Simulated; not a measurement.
# Layer-resolved density of states of WSi₂N₄ monolayer

The density of states of WSi₂N₄ monolayer, projected onto the atoms of each layer (PBE-D3(BJ), 18 × 18 k-points in the plane). Symbols along the top name the layers, the dashed line is the valence edge. The brightest or darkest 1 % of values share one colour.

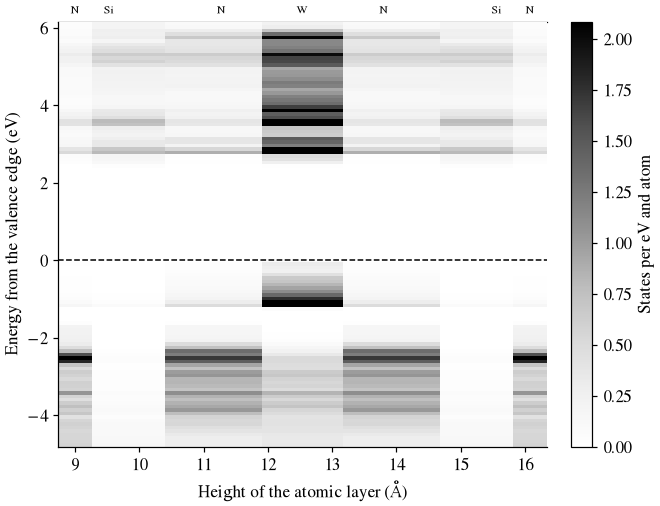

On this mesh of k-points the gap is 2.43 eV, and no layer has states in it. In the top 1 eV of the valence band the W layer at 12.5 Å has the most states per atom (0.73 per eV), in the lowest 1 eV of the conduction band the W layer at 12.5 Å (1.15). Spin–orbit coupling is left out. The sheet is a model: the run doesn't tell whether it can be made.

Values given without a source come from calculations.

Cost of the run (SCF, bands and DOS, PBE-D3(BJ), Si2WN4, 7 atoms, k-mesh 18×18×1, cutoff 420 eV): 15 s of wall time on 4 threads of AMD EPYC 9R45 (Zen 5), shared host.
